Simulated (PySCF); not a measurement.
## Geometry relaxation, with input and output: C4H8GeO2

System: C4H8GeO2.
Method: PBE0-D3(BJ)/def2-SVP geometry optimisation from the GFN2-xTB point and Hessian, gas phase (PySCF 2.14.0).

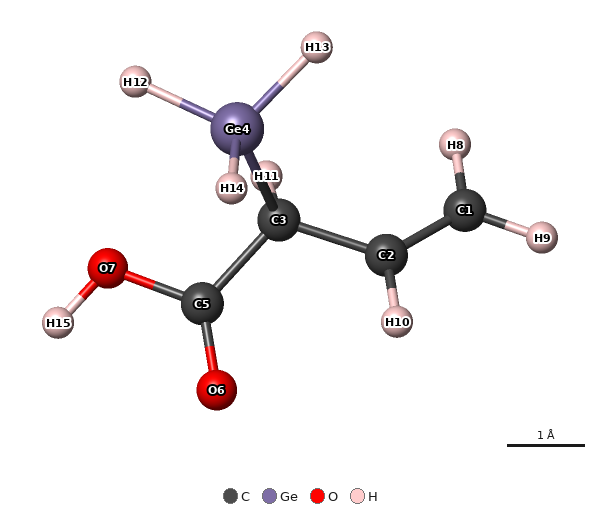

Fig. 1: The input geometry (ball-and-stick view, seen at a tilt; atoms are numbered from 1 in the order of the input). Sticks mark near contacts. Bond lengths as drawn: C–C 1.32 to 1.49 Å, C–Ge 2.01 Å, C–H 1.08 to 1.09 Å, C–O 1.20 to 1.35 Å, Ge–H 1.49 to 1.50 Å and H–O 0.97 Å.

**Input file**
```
{"job": {"xc": "PBE0", "basis": "def2-SVP", "kind": "refine"}, "charge": 0, "multiplicity": 1}
C     -2.378521    -0.134471    -0.688936
C     -1.073977    -0.180339    -0.893494
C     -0.070312    -0.323876     0.191112
Ge     0.662736     1.451011     0.774623
C      1.162398    -1.041601    -0.222588
O      1.499195    -1.324268    -1.339997
O      1.950940    -1.285719     0.847195
H     -2.799934    -0.215009     0.300961
H     -3.077159    -0.020765    -1.499353
H     -0.660023    -0.108381    -1.890216
H     -0.489572    -0.795336     1.081544
H      1.495194     1.292260     2.005173
H     -0.491633     2.363643     1.052783
H      1.498948     2.056574    -0.306021
H      2.767305    -1.725731     0.565303
```

The first line tells a small driver script what to run in PySCF; the rest is the geometry in Å.

Launch command:
```bash
OMP_NUM_THREADS=1 python <driver script> task.json out
```

**Log**
```
step      E/eV     max force
  0    -64860.77388   0.8488
  1    -64860.88330   0.3865
  2    -64860.90632   0.1887
  3    -64860.91286   0.1137
  4    -64860.91405   0.0888
  5    -64860.91076   0.5653
  6    -64860.91542   0.0516
  7    -64860.91640   0.0771
  8    -64860.91735   0.0908
  9    -64860.91808   0.1475
 10    -64860.91918   0.0896
 11    -64860.91972   0.1086
 12    -64860.92047   0.0829
 13    -64860.92049   0.1496
 14    -64860.92075   0.0498
 15    -64860.92079   0.0253
 16    -64860.92083   0.0088
```

**Trajectory as extended XYZ (Å, eV, eV/Å), 14 of the 17 frames kept, from step=0 to step=16**
```
15
Properties=species:S:1:pos:R:3:forces:R:3 step=0 energy=-64860.77388
C    -2.3785   -0.1345   -0.6889   -0.2930   0.0050  -0.0070
C    -1.0740   -0.1803   -0.8935    0.5590  -0.0250   0.3140
C    -0.0703   -0.3239    0.1911    0.2450   0.3360  -0.2640
Ge    0.6627    1.4510    0.7746   -0.5490  -0.3360   0.0380
C     1.1624   -1.0416   -0.2226    0.6530  -0.4540   0.1570
O     1.4992   -1.3243   -1.3400   -0.0980  -0.0280  -0.2280
O     1.9509   -1.2857    0.8472   -0.0960  -0.0920   0.2080
H    -2.7999   -0.2150    0.3010   -0.2150  -0.0420   0.5590
H    -3.0772   -0.0208   -1.4994   -0.3590   0.0770  -0.5030
H    -0.6600   -0.1084   -1.8902    0.1450   0.0400  -0.4840
H    -0.4896   -0.7953    1.0815   -0.0410  -0.0140   0.3500
H     1.4952    1.2923    2.0052    0.4090  -0.1400   0.6700
H    -0.4916    2.3636    1.0528   -0.6450   0.4300   0.1400
H     1.4989    2.0566   -0.3060    0.4470   0.1830  -0.6980
H     2.7673   -1.7257    0.5653   -0.1630   0.0600  -0.2510
15
Properties=species:S:1:pos:R:3:forces:R:3 step=1 energy=-64860.88330
C    -2.3600   -0.1175   -0.6832   -0.1940   0.0040   0.0240
C    -1.0502   -0.1859   -0.8870    0.3040  -0.0170   0.1080
C    -0.0365   -0.3118    0.1940    0.1160   0.1550  -0.0520
Ge    0.6265    1.4881    0.7799   -0.2020  -0.1500   0.0060
C     1.1852   -1.0616   -0.2208    0.3270  -0.2020   0.0410
O     1.5110   -1.3236   -1.3487   -0.0350  -0.0120  -0.0300
O     1.9502   -1.3737    0.8438   -0.0360  -0.0390   0.0420
H    -2.7861   -0.1636    0.3162   -0.1020  -0.0100   0.2580
H    -3.0579   -0.0182   -1.5069   -0.1710   0.0380  -0.2500
H    -0.6429   -0.1488   -1.8967    0.0720   0.0190  -0.2070
H    -0.4504   -0.7683    1.1022   -0.0120   0.0110   0.1400
H     1.4856    1.3346    2.0249    0.1530  -0.0410   0.2540
H    -0.5833    2.3623    1.0728   -0.2520   0.1340   0.0530
H     1.4523    2.1109   -0.3350    0.1520   0.0690  -0.2720
H     2.7521   -1.8148    0.5225   -0.1200   0.0390  -0.1150
15
Properties=species:S:1:pos:R:3:forces:R:3 step=2 energy=-64860.90632
C    -2.3459   -0.0951   -0.6878   -0.0790  -0.0020   0.0160
C    -1.0320   -0.1875   -0.8825    0.1270  -0.0130   0.0520
C    -0.0183   -0.3120    0.2017    0.0670   0.0720  -0.0390
Ge    0.6068    1.5000    0.7820   -0.1300  -0.0350  -0.0090
C     1.1960   -1.0809   -0.2127    0.1610  -0.0950   0.0260
O     1.5098   -1.3533   -1.3418   -0.0170   0.0030  -0.0220
O     1.9587   -1.4069    0.8460    0.0140  -0.0360   0.0180
H    -2.7832   -0.1199    0.3125   -0.0390  -0.0020   0.1040
H    -3.0350    0.0042   -1.5245   -0.0790   0.0230  -0.1160
H    -0.6204   -0.1692   -1.8949    0.0280   0.0100  -0.0820
H    -0.4341   -0.7594    1.1160   -0.0030   0.0070   0.0690
H     1.5160    1.3665    2.0054    0.0700  -0.0090   0.1070
H    -0.6420    2.3203    1.1224   -0.0640   0.0310   0.0220
H     1.3722    2.1602   -0.3690    0.0430   0.0170  -0.1030
H     2.7469   -1.8591    0.5053   -0.0990   0.0300  -0.0430
15
Properties=species:S:1:pos:R:3:forces:R:3 step=4 energy=-64860.91405
C    -2.3307   -0.0984   -0.6941   -0.0490   0.0130  -0.0580
C    -1.0109   -0.1703   -0.8710    0.0550  -0.0290   0.0220
C     0.0021   -0.3015    0.2158    0.0070  -0.0560   0.0300
Ge    0.5895    1.5238    0.7753    0.0760   0.0460   0.0010
C     1.2067   -1.0953   -0.1981   -0.0180   0.0160   0.0230
O     1.5219   -1.3498   -1.3316    0.0100   0.0120   0.0210
O     1.9434   -1.4791    0.8586   -0.0110   0.0010  -0.0720
H    -2.7826   -0.1513    0.2994   -0.0400  -0.0060   0.0710
H    -3.0087    0.0154   -1.5447    0.0300   0.0000   0.0350
H    -0.5918   -0.1199   -1.8795    0.0390  -0.0030  -0.0720
H    -0.4165   -0.7376    1.1373    0.0030   0.0070  -0.0250
H     1.5678    1.4259    1.9640   -0.0440   0.0120  -0.0620
H    -0.6795    2.2935    1.1775    0.0270  -0.0130  -0.0020
H     1.2743    2.2035   -0.4277   -0.0370  -0.0220   0.0630
H     2.7104   -1.9512    0.4969   -0.0480   0.0210   0.0250
15
Properties=species:S:1:pos:R:3:forces:R:3 step=5 energy=-64860.91076
C    -2.3300   -0.1141   -0.6947   -0.0550   0.0100  -0.0190
C    -1.0098   -0.1668   -0.8721    0.0640  -0.0290   0.0050
C    -0.0003   -0.2952    0.2173    0.0580  -0.0380   0.0540
Ge    0.5961    1.5337    0.7611    0.0300   0.0830   0.0130
C     1.2096   -1.0789   -0.1920    0.2490  -0.1530  -0.0430
O     1.5687   -1.2614   -1.3307   -0.0320   0.0020   0.4710
O     1.8985   -1.5415    0.8793   -0.2690   0.1760  -0.4650
H    -2.7805   -0.1808    0.2990   -0.0330  -0.0050   0.0610
H    -3.0099   -0.0045   -1.5425    0.0020   0.0080  -0.0070
H    -0.5879   -0.1040   -1.8794    0.0280   0.0020  -0.0540
H    -0.4193   -0.7283    1.1390   -0.0060   0.0130  -0.0100
H     1.6097    1.4297    1.9208   -0.0540   0.0200  -0.0720
H    -0.6676    2.2952    1.2069    0.0780  -0.0370  -0.0190
H     1.2432    2.2253   -0.4589   -0.0600  -0.0540   0.0970
H     2.6752   -2.0005    0.5250   -0.0010   0.0020  -0.0130
15
Properties=species:S:1:pos:R:3:forces:R:3 step=6 energy=-64860.91542
C    -2.3278   -0.0910   -0.6879    0.0040  -0.0050   0.0220
C    -1.0093   -0.1829   -0.8759   -0.0130   0.0140  -0.0210
C     0.0049   -0.3056    0.2104   -0.0120   0.0030   0.0070
Ge    0.5838    1.5249    0.7715   -0.0060  -0.0430   0.0090
C     1.2141   -1.0889   -0.2020   -0.0340   0.0350  -0.0030
O     1.5477   -1.3195   -1.3354    0.0080  -0.0020   0.0120
O     1.9314   -1.4924    0.8579   -0.0140  -0.0060   0.0110
H    -2.7723   -0.1232    0.3135    0.0140   0.0040  -0.0350
H    -3.0117    0.0189   -1.5327    0.0030  -0.0040   0.0040
H    -0.5934   -0.1535   -1.8901   -0.0100  -0.0020   0.0350
H    -0.4111   -0.7420    1.1321   -0.0010  -0.0020  -0.0120
H     1.5532    1.4272    1.9598    0.0280   0.0000   0.0180
H    -0.6839    2.2907    1.1755   -0.0180   0.0000  -0.0010
H     1.2696    2.2067   -0.4201    0.0120   0.0290  -0.0410
H     2.7005   -1.9614    0.5016    0.0410  -0.0190  -0.0040
15
Properties=species:S:1:pos:R:3:forces:R:3 step=7 energy=-64860.91640
C    -2.3254   -0.0941   -0.6948    0.0140  -0.0080   0.0440
C    -1.0059   -0.1794   -0.8790   -0.0200   0.0150  -0.0180
C     0.0023   -0.3043    0.2121    0.0090   0.0350  -0.0280
Ge    0.5877    1.5265    0.7686   -0.0340   0.0390  -0.0070
C     1.2114   -1.0880   -0.1952    0.0170  -0.0080   0.0060
O     1.5566   -1.3104   -1.3267    0.0010   0.0030  -0.0190
O     1.9167   -1.5035    0.8680   -0.0210  -0.0070   0.0470
H    -2.7735   -0.1340    0.3050    0.0230   0.0060  -0.0420
H    -3.0067    0.0169   -1.5403   -0.0200   0.0010  -0.0260
H    -0.5845   -0.1439   -1.8911   -0.0210   0.0000   0.0450
H    -0.4192   -0.7396    1.1308   -0.0030  -0.0020   0.0150
H     1.5979    1.4259    1.9261   -0.0080   0.0090  -0.0190
H    -0.6796    2.2787    1.2181    0.0640  -0.0380  -0.0200
H     1.2292    2.2305   -0.4425   -0.0320  -0.0300   0.0430
H     2.6885   -1.9733    0.5190    0.0320  -0.0130  -0.0210
15
Properties=species:S:1:pos:R:3:forces:R:3 step=9 energy=-64860.91808
C    -2.3216   -0.0972   -0.6983    0.0220  -0.0010  -0.0060
C    -1.0007   -0.1748   -0.8768   -0.0250  -0.0050   0.0010
C     0.0054   -0.3005    0.2169    0.0040  -0.0140   0.0140
Ge    0.5844    1.5340    0.7612    0.0140   0.0350  -0.0010
C     1.2167   -1.0849   -0.1859    0.0580  -0.0340  -0.0430
O     1.5890   -1.2659   -1.3180   -0.0180   0.0110   0.1460
O     1.8881   -1.5534    0.8809   -0.0440   0.0340  -0.1190
H    -2.7736   -0.1429    0.2986    0.0080   0.0030  -0.0170
H    -2.9996    0.0130   -1.5481    0.0050   0.0000   0.0080
H    -0.5754   -0.1323   -1.8861   -0.0080   0.0010   0.0110
H    -0.4191   -0.7333    1.1361    0.0020   0.0060  -0.0070
H     1.6377    1.4438    1.8827   -0.0270   0.0090  -0.0310
H    -0.6765    2.2658    1.2548    0.0450  -0.0250  -0.0090
H     1.1734    2.2480   -0.4698   -0.0280  -0.0230   0.0430
H     2.6675   -2.0115    0.5300   -0.0090   0.0030   0.0100
15
Properties=species:S:1:pos:R:3:forces:R:3 step=10 energy=-64860.91918
C    -2.3176   -0.0906   -0.7015    0.0090   0.0010  -0.0190
C    -0.9970   -0.1779   -0.8765   -0.0130  -0.0060   0.0060
C     0.0079   -0.3022    0.2188   -0.0060  -0.0260   0.0190
Ge    0.5786    1.5356    0.7582    0.0190   0.0070   0.0030
C     1.2218   -1.0846   -0.1816    0.0090  -0.0060  -0.0320
O     1.6073   -1.2485   -1.3114   -0.0080   0.0070   0.0890
O     1.8769   -1.5734    0.8842   -0.0120   0.0190  -0.0660
H    -2.7713   -0.1255    0.2944   -0.0040  -0.0010   0.0010
H    -2.9936    0.0180   -1.5536    0.0160  -0.0010   0.0190
H    -0.5704   -0.1436   -1.8849    0.0050   0.0010  -0.0080
H    -0.4169   -0.7341    1.1384    0.0030   0.0050  -0.0160
H     1.6566    1.4539    1.8549   -0.0070   0.0060  -0.0150
H    -0.6767    2.2500    1.2841    0.0140  -0.0100  -0.0020
H     1.1298    2.2584   -0.4819   -0.0110  -0.0010   0.0120
H     2.6601   -2.0275    0.5364   -0.0130   0.0040   0.0090
15
Properties=species:S:1:pos:R:3:forces:R:3 step=11 energy=-64860.91972
C    -2.3123   -0.0874   -0.7096    0.0010   0.0010  -0.0060
C    -0.9913   -0.1787   -0.8781   -0.0030  -0.0030   0.0000
C     0.0081   -0.3034    0.2222   -0.0020  -0.0130  -0.0010
Ge    0.5758    1.5379    0.7531    0.0280   0.0510   0.0110
C     1.2247   -1.0835   -0.1724    0.0180  -0.0100  -0.0500
O     1.6321   -1.2237   -1.2980   -0.0220   0.0080   0.1060
O     1.8551   -1.5998    0.8947   -0.0060   0.0150  -0.0500
H    -2.7709   -0.1198    0.2840   -0.0030  -0.0020   0.0040
H    -2.9839    0.0221   -1.5646    0.0090   0.0000   0.0070
H    -0.5592   -0.1453   -1.8844    0.0040   0.0010  -0.0040
H    -0.4209   -0.7331    1.1403    0.0010   0.0010  -0.0080
H     1.7052    1.4643    1.8027   -0.0520   0.0100  -0.0540
H    -0.6694    2.2275    1.3422    0.0600  -0.0280  -0.0250
H     1.0591    2.2808   -0.5075   -0.0270  -0.0310   0.0680
H     2.6433   -2.0498    0.5534   -0.0050   0.0010   0.0040
15
Properties=species:S:1:pos:R:3:forces:R:3 step=12 energy=-64860.92047
C    -2.3117   -0.0928   -0.7138   -0.0200   0.0030   0.0060
C    -0.9904   -0.1758   -0.8788    0.0330  -0.0020  -0.0030
C     0.0056   -0.3019    0.2239    0.0040   0.0140  -0.0140
Ge    0.5804    1.5390    0.7500   -0.0240   0.0110   0.0160
C     1.2225   -1.0812   -0.1675   -0.0030  -0.0170   0.0390
O     1.6399   -1.2136   -1.2885    0.0100   0.0070  -0.0820
O     1.8436   -1.6071    0.8981    0.0060  -0.0110   0.0570
H    -2.7731   -0.1338    0.2777   -0.0080  -0.0030   0.0210
H    -2.9809    0.0186   -1.5691   -0.0120   0.0030  -0.0210
H    -0.5551   -0.1336   -1.8833    0.0040  -0.0010  -0.0090
H    -0.4264   -0.7298    1.1406   -0.0020  -0.0030   0.0080
H     1.7243    1.4682    1.7774    0.0040  -0.0030  -0.0070
H    -0.6532    2.2214    1.3627    0.0120   0.0000  -0.0050
H     1.0367    2.2874   -0.5118   -0.0020  -0.0020   0.0010
H     2.6334   -2.0570    0.5607   -0.0040   0.0040  -0.0080
15
Properties=species:S:1:pos:R:3:forces:R:3 step=14 energy=-64860.92075
C    -2.3096   -0.0963   -0.7197   -0.0020   0.0000  -0.0010
C    -0.9868   -0.1741   -0.8808    0.0000   0.0010  -0.0010
C     0.0058   -0.2989    0.2253   -0.0010  -0.0060   0.0070
Ge    0.5789    1.5435    0.7478    0.0220   0.0120   0.0040
C     1.2238   -1.0806   -0.1602   -0.0240   0.0150   0.0270
O     1.6544   -1.1970   -1.2782    0.0180  -0.0060  -0.0460
O     1.8271   -1.6263    0.9061   -0.0010   0.0040   0.0170
H    -2.7744   -0.1427    0.2707    0.0020   0.0000  -0.0040
H    -2.9759    0.0155   -1.5781    0.0000   0.0000   0.0020
H    -0.5482   -0.1273   -1.8840    0.0000   0.0000   0.0020
H    -0.4301   -0.7250    1.1414   -0.0010   0.0000  -0.0020
H     1.7569    1.4709    1.7391   -0.0250   0.0060  -0.0220
H    -0.6396    2.2163    1.4012    0.0160  -0.0090  -0.0070
H     0.9933    2.3025   -0.5238   -0.0080  -0.0120   0.0250
H     2.6200   -2.0725    0.5714    0.0050  -0.0050  -0.0010
15
Properties=species:S:1:pos:R:3:forces:R:3 step=15 energy=-64860.92079
C    -2.3107   -0.0960   -0.7180    0.0030   0.0000  -0.0020
C    -0.9882   -0.1745   -0.8805   -0.0040   0.0010   0.0000
C     0.0054   -0.2999    0.2248   -0.0030   0.0000   0.0010
Ge    0.5798    1.5421    0.7481   -0.0050  -0.0070  -0.0010
C     1.2237   -1.0802   -0.1619   -0.0130   0.0130   0.0010
O     1.6527   -1.1988   -1.2808    0.0040  -0.0040  -0.0210
O     1.8303   -1.6214    0.9045    0.0100  -0.0100   0.0210
H    -2.7743   -0.1423    0.2730    0.0010   0.0000  -0.0020
H    -2.9782    0.0163   -1.5755    0.0010   0.0000   0.0010
H    -0.5505   -0.1279   -1.8840    0.0010   0.0000   0.0000
H    -0.4296   -0.7266    1.1409    0.0000   0.0000  -0.0010
H     1.7474    1.4698    1.7476    0.0090   0.0000   0.0050
H    -0.6409    2.2186    1.3901   -0.0050   0.0010   0.0030
H     1.0058    2.2972   -0.5196    0.0000   0.0040  -0.0070
H     2.6228   -2.0684    0.5693   -0.0010   0.0000   0.0010
15
Properties=species:S:1:pos:R:3:forces:R:3 step=16 energy=-64860.92083
C    -2.3098   -0.0971   -0.7199    0.0020   0.0000   0.0000
C    -0.9870   -0.1733   -0.8809    0.0000  -0.0010  -0.0010
C     0.0054   -0.2990    0.2254    0.0000   0.0010  -0.0010
Ge    0.5802    1.5433    0.7468   -0.0060   0.0050   0.0030
C     1.2239   -1.0796   -0.1598    0.0040  -0.0050   0.0060
O     1.6578   -1.1935   -1.2773   -0.0020  -0.0010  -0.0060
O     1.8245   -1.6280    0.9071    0.0010   0.0020   0.0020
H    -2.7743   -0.1458    0.2705    0.0000   0.0000   0.0000
H    -2.9765    0.0155   -1.5778    0.0000   0.0000  -0.0020
H    -0.5481   -0.1243   -1.8839    0.0000   0.0000   0.0000
H    -0.4308   -0.7252    1.1411    0.0000   0.0000   0.0000
H     1.7585    1.4727    1.7348    0.0000   0.0000  -0.0020
H    -0.6371    2.2147    1.4026    0.0070  -0.0030  -0.0030
H     0.9911    2.3025   -0.5242   -0.0030  -0.0020   0.0040
H     2.6179   -2.0748    0.5737   -0.0040   0.0030   0.0000
```

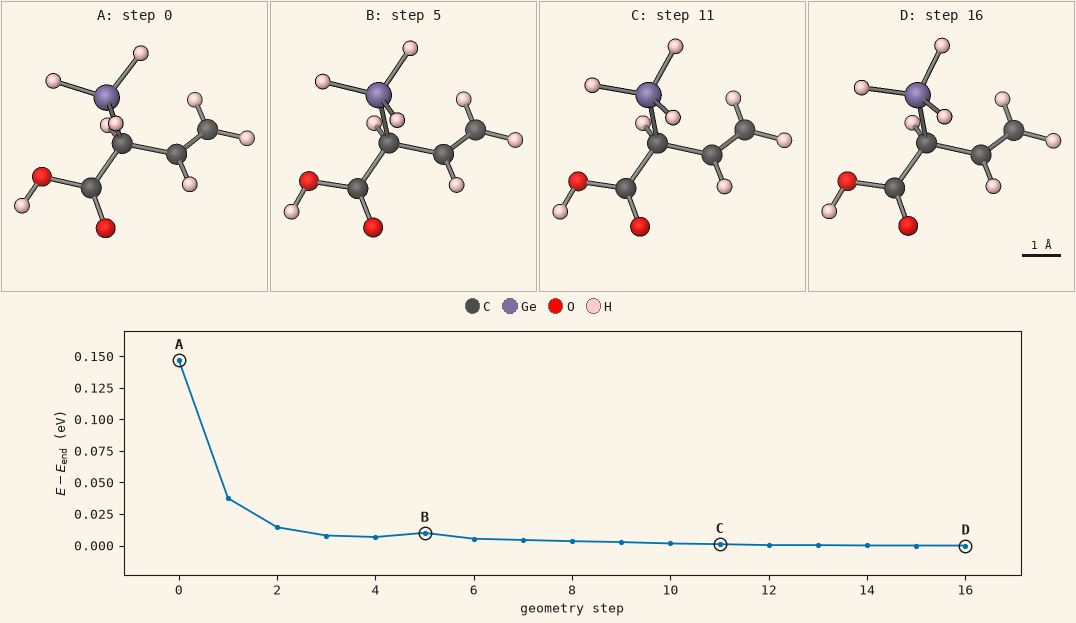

Fig. 2: Frames of the relaxation (ball-and-stick view, seen at a tilt) above the curves, on which the letters mark them (steps are counted from 0).

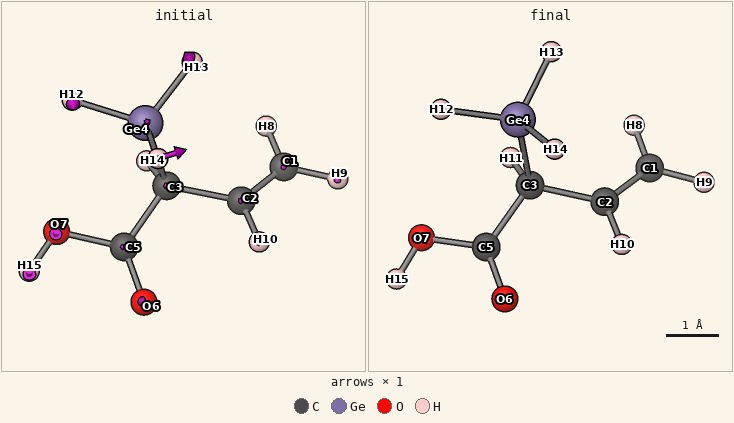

Fig. 3: Before (left) and after (right) the relaxation, at one scale (ball-and-stick view, seen at a tilt). The pink arrows give the displacements, at true length. The largest move after the best rigid fit is that of H14, 0.61 Å. Largest moves by element: H 0.61 Å, O 0.37 Å, Ge 0.13 Å, C 0.10 Å. Among the contacts that change: Ge4–H12 1.494 → 1.539 Å, Ge4–H13 1.498 → 1.537 Å, C1–H8 1.079 → 1.095 Å, C2–H10 1.082 → 1.096 Å. Among the angles that change: Ge4–C3–C5 101.8° → 108.3°, C2–C3–Ge4 111.9° → 107.9°, C5–O7–H15 110.1° → 106.3°. Over 16 geometry steps the energy falls by 0.147 eV. Largest force component: 0.7 eV/Å at the start, 0.007 eV/Å at the end. (Atoms are counted from 1 in the order of the input.)

**Key numbers**

| quantity | value |
| --- | --- |
| outcome | converged |
| total energy | −2383.594896 hartree |
| hardware | 1 CPU thread, shared host |
| wall time | 4.9 min |
| peak memory | 0.63 GiB |

Hardware: one thread of Arm Neoverse V1. The machine was shared with other jobs.
